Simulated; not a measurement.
**C₂H₅NO₂Si: density, localisation and related maps**

The calculation's input:

```
crystal:
  periodic: [false, false, false]
  atoms:
    - {symbol: C, position_ang: [-0.338032, -0.834984, 1.258358]}
    - {symbol: Si, position_ang: [0.373914, 0.088728, -0.170881]}
    - {symbol: O, position_ang: [1.961605, 0.382814, 0.001696]}
    - {symbol: N, position_ang: [-0.144019, -0.346982, -1.795078]}
    - {symbol: C, position_ang: [-0.745106, 0.779269, -1.735141]}
    - {symbol: O, position_ang: [-0.535674, 1.494039, -0.582148]}
    - {symbol: H, position_ang: [0.130313, -1.817287, 1.357366]}
    - {symbol: H, position_ang: [-1.409778, -0.980924, 1.112055]}
    - {symbol: H, position_ang: [-0.192122, -0.288227, 2.193729]}
    - {symbol: H, position_ang: [2.373664, 0.233555, 0.852826]}
    - {symbol: H, position_ang: [-1.409365, 1.233001, -2.472183]}
basis:
  gaussian: {orbitals: def2-TZVPP}
hamiltonian: {xc: pbe0, dispersion: d4}
output: {orbitals: {seedname: orbitals}}
```

Run with:

```sh
dft run in.yaml --threads 4 --pin off --events-out ev --progress --plain --max-ram 10444MiB
```

Geometry: PBE0-D4/def2-TZVP.

All numbers below come from an electronic-structure code, RKS PBE0-D4/def2-TZVPP.

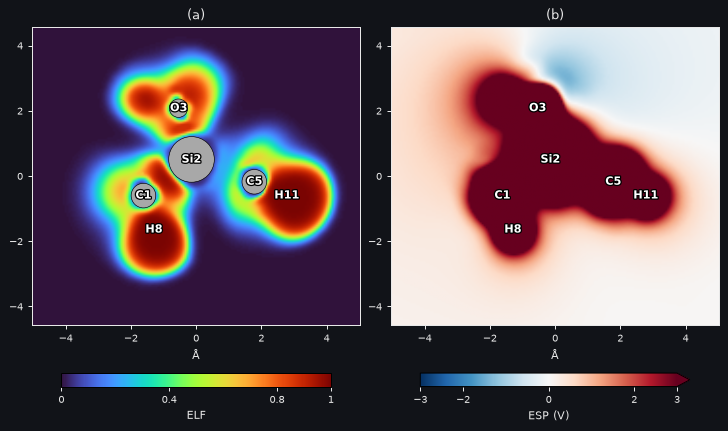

Figure 1. (a) ELF; (b) electrostatic potential on the plane of atoms C1, Si2 and C5. Grey discs cover the atomic cores in the ELF map.

### Describe what can be read from this map.

The plane passes through C, Si, O and H nuclei. Si–O (1.62 Å): the ELF peaks at about 0.90 between the atoms, as expected for a short, strongly polar bond. C–Si (1.84 Å): the ELF peaks at about 0.95 between the atoms; a covalent bond. The ELF also peaks beside O3, away from the bonds: lone-pair regions. In this plane, outside the dense part of the molecule, the potential is most negative (−1.4 V) near O3.

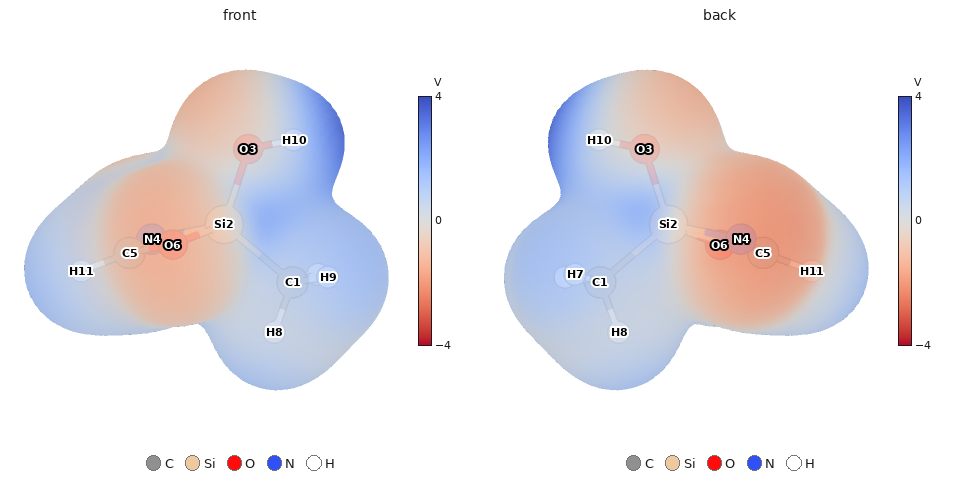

Figure 2. The molecular electrostatic potential painted on the density surface at 0.002 e/bohr³, seen from the front and from behind; the colour scale runs from red (negative) to blue (positive).

### Describe the electrostatic potential map.

The most negative region (about −2.0 V) lies over N4, the most positive (about +3.1 V) over H10. N4 is a likely acceptor of a hydrogen bond.

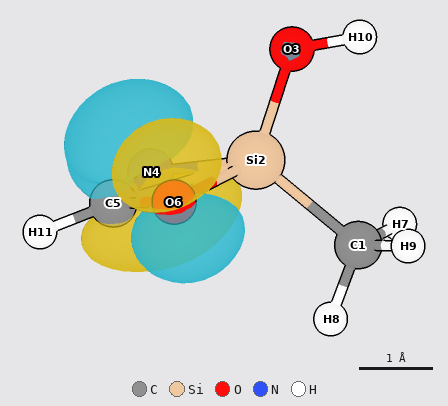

Figure 3. The HOMO−1 at ±0.15 Å⁻³ᐟ² (yellow and cyan are the two phases), seen at a tilt.

### Describe this orbital and give its energy.

By Hirshfeld shares it lies mainly on N4 (about 40 %), O6 (about 35 %) and C5 (about 15 %); largely a combination of lone pairs on N4 and O6. Its energy is −7.99 eV.

A run of the PBE0-D4/def2-TZVPP single point behind this (11 atoms in its input) took 3.4 s of wall time on 4 threads of Arm Neoverse V2. The host was shared, and the program was a development build.
